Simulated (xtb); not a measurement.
# C3H10BO− (SMILES C[BH2-]OCC) at GFN2-xTB

What is the vertical singlet–triplet gap of C3H10BO− at GFN2-xTB? 

The results are computed with xtb 6.7.1.

1 further run of the same task is left out (set aside as unsound or not needed).

## 1. The system as given

The species is C3H10BO− (15 atoms), meant as a singlet with charge -1. SMILES: `C[BH2-]OCC`. The coordinates come from a GFN2-xTB relaxation. This is one conformer, not always the lowest.

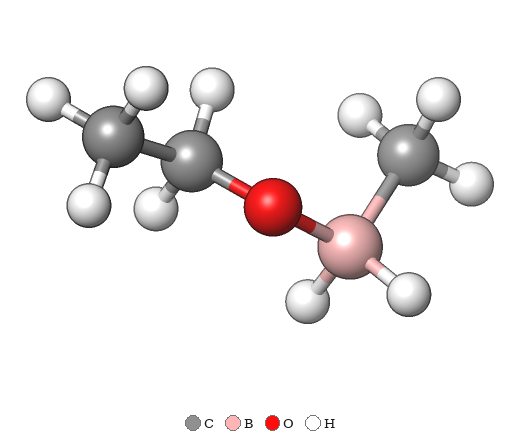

The structure, seen from a chosen angle (carbon grey, boron pink, oxygen red, hydrogen white).

## 2. Energy and gradient at GFN2-xTB

The input, in.coord:

```
$coord angs
    -1.5041200     0.1056400     1.6047200  C
    -0.6987900     1.1926800     0.6510000  B
     0.6029200     0.6171400     0.1032400  O
     0.4573300    -0.3950500    -0.8048800  C
     1.8133300    -0.7675300    -1.4214900  C
    -2.3416900     0.5855400     2.1187900  H
    -0.8555200    -0.3191300     2.3747400  H
    -1.9204700    -0.7314500     1.0368400  H
    -0.3632900     2.1620400     1.3011800  H
    -1.4209200     1.5309100    -0.2926800  H
     0.0267700    -1.3126400    -0.3449000  H
    -0.2371600    -0.1086600    -1.6267900  H
     2.2404700     0.0985400    -1.9226300  H
     2.4990800    -1.0780400    -0.6359500  H
     1.7020500    -1.5799800    -2.1411800  H
$end
```

Started as:

```bash
xtb -c -1 --json --grad -- in.coord > xtb.out
```

The program printed:

```text
* xtb version 6.7.1
[...]
          :  # basis functions                  30          :
[...]
          :  # electrons                        32          :
[...]
          :  Hamiltonian                  GFN2-xTB          :
[...]
          :  net charge                         -1          :
          :  unpaired electrons                  0          :
[...]
   *** convergence criteria satisfied after 11 iterations ***
[...]
         ::                     SUMMARY                     ::
         :::::::::::::::::::::::::::::::::::::::::::::::::::::
         :: total energy             -17.032435808192 Eh    ::
         :: gradient norm              0.000681110596 Eh/a0 ::
         :: HOMO-LUMO gap             11.150213910524 eV    ::
         ::.................................................::
         :: SCC energy               -17.209392770711 Eh    ::
         :: -> isotropic ES            0.175601383978 Eh    ::
         :: -> anisotropic ES          0.018879335617 Eh    ::
         :: -> anisotropic XC          0.003000621185 Eh    ::
         :: -> dispersion             -0.009613951526 Eh    ::
         :: repulsion energy           0.176956962519 Eh    ::
         :: add. restraining           0.000000000000 Eh    ::
         :: total charge              -1.000000000000 e     ::
         :::::::::::::::::::::::::::::::::::::::::::::::::::::
[...]
        16        2.0000           -0.1507401              -4.1018 (HOMO)
        17                          0.2590227               7.0484 (LUMO)
[...]
     #   Z          covCN         q      C6AA      α(0)
     1   6 C        3.656    -0.156    23.847     7.010
     2   5 B        3.488     0.285    17.133     6.880
     3   8 O        1.622    -0.481    22.508     6.404
     4   6 C        3.682     0.130    18.664     6.187
     5   6 C        3.749    -0.095    22.385     6.748
     6   1 H        0.924    -0.052     4.149     3.186
     7   1 H        0.924    -0.043     3.928     3.099
     8   1 H        0.924    -0.051     4.106     3.169
     9   1 H        0.919    -0.237    14.101     5.873
    10   1 H        0.904    -0.272    18.202     6.675
    11   1 H        0.921    -0.035     3.740     3.025
    12   1 H        0.921    -0.032     3.678     2.999
    13   1 H        0.925     0.022     2.709     2.574
    14   1 H        0.925     0.021     2.711     2.575
[...]
molecular dipole:
                 x           y           z       tot (Debye)
 q only:        0.871      -1.558      -1.057
   full:        0.774      -1.980      -1.119       6.106
molecular quadrupole (traceless):
[...]
          | TOTAL ENERGY              -17.032435808192 Eh   |
          | GRADIENT NORM               0.000681110596 Eh/α |
          | HOMO-LUMO GAP              11.150213910524 eV   |
           -------------------------------------------------
[...]
```

Standard error:

```text
normal termination of xtb
```

It took 0.043 s on 1 thread of Intel Xeon Platinum 8488C (Sapphire Rapids), shared host.

## 3. The triplet, same level

The input, input.inp:

```
$chrg -1
$spin 2
$end
```

The input, mol.xyz:

```xyz
15
C3H10BO
C     -1.504120     0.105640     1.604720
B     -0.698790     1.192680     0.651000
O      0.602920     0.617140     0.103240
C      0.457330    -0.395050    -0.804880
C      1.813330    -0.767530    -1.421490
H     -2.341690     0.585540     2.118790
H     -0.855520    -0.319130     2.374740
H     -1.920470    -0.731450     1.036840
H     -0.363290     2.162040     1.301180
H     -1.420920     1.530910    -0.292680
H      0.026770    -1.312640    -0.344900
H     -0.237160    -0.108660    -1.626790
H      2.240470     0.098540    -1.922630
H      2.499080    -1.078040    -0.635950
H      1.702050    -1.579980    -2.141180
```

Started as:

```bash
xtb mol.xyz --json --grad -I input.inp | tee run.log
```

The program printed (excerpt; [...] marks lines left out):

```text
* xtb version 6.7.1
[...]
          :  # basis functions                  30          :
[...]
          :  # electrons                        32          :
[...]
          :  Hamiltonian                  GFN2-xTB          :
[...]
          :  net charge                         -1          :
          :  unpaired electrons                  2          :
[...]
   *** convergence criteria satisfied after 14 iterations ***
[...]
         ::                     SUMMARY                     ::
         :::::::::::::::::::::::::::::::::::::::::::::::::::::
         :: total energy             -16.599528338797 Eh    ::
         :: gradient norm              0.251070488366 Eh/a0 ::
         :: HOMO-LUMO gap              0.782419652329 eV    ::
         ::.................................................::
         :: SCC energy               -16.776485301316 Eh    ::
         :: -> isotropic ES            0.154950965231 Eh    ::
         :: -> anisotropic ES          0.015378351964 Eh    ::
         :: -> anisotropic XC          0.005277867277 Eh    ::
         :: -> dispersion             -0.009071994501 Eh    ::
         :: repulsion energy           0.176956962519 Eh    ::
         :: add. restraining           0.000000000000 Eh    ::
         :: total charge              -1.000000000000 e     ::
         :::::::::::::::::::::::::::::::::::::::::::::::::::::
[...]
        17        1.0000            0.2719502               7.4001 (HOMO)
        18        0.0000            0.3007036               8.1826 (LUMO)
[...]
molecular dipole:
                 x           y           z       tot (Debye)
 q only:       -0.179      -0.997      -0.228
   full:       -0.361      -1.276      -0.288       3.450
molecular quadrupole (traceless):
[...]
          | TOTAL ENERGY              -16.599528338797 Eh   |
          | GRADIENT NORM               0.251070488366 Eh/α |
          | HOMO-LUMO GAP               0.782419652329 eV   |
           -------------------------------------------------
[...]
```

Standard error:

```text
normal termination of xtb
```

Wall time 0.038 s (1 thread of Intel Xeon Platinum 8488C (Sapphire Rapids), shared host).

## 4. Results

At GFN2-xTB:

| quantity | value |
| --- | --- |
| singlet: total energy | -17.03244 Eh |
| singlet: HOMO energy | -4.10 eV |
| singlet: LUMO energy | 7.05 eV |
| singlet: HOMO–LUMO gap | 11.15 eV |
| singlet: dispersion energy | -25.24 kJ/mol |
| singlet: largest force on an atom | 0.022 eV/Å |
| singlet: mean polarisability (D4 model) | 69.2 bohr³ |
| triplet: total energy | -16.59953 Eh |
| triplet: HOMO energy (partly filled) | 7.40 eV |
| triplet: LUMO energy | 8.18 eV |
| triplet: dispersion energy | -23.82 kJ/mol |
| triplet: largest force on an atom | 9.529 eV/Å |
| triplet: mean polarisability (D4 model) | 67.8 bohr³ |
| vertical energy of the triplet above the singlet | 11.780 eV |

The method runs without spin polarisation, so open shells lack the exchange term that lowers high spin: such gaps come out too high and can have the wrong sign. At this shape the triplet lies 11.78 eV (272 kcal/mol) above the singlet. For an anion a state so high probably lies above electron detachment. The HOMO (triplet) lies at positive energy, 7.40 eV: the electron is unbound at this level or held by a compact basis; values depend on the basis.
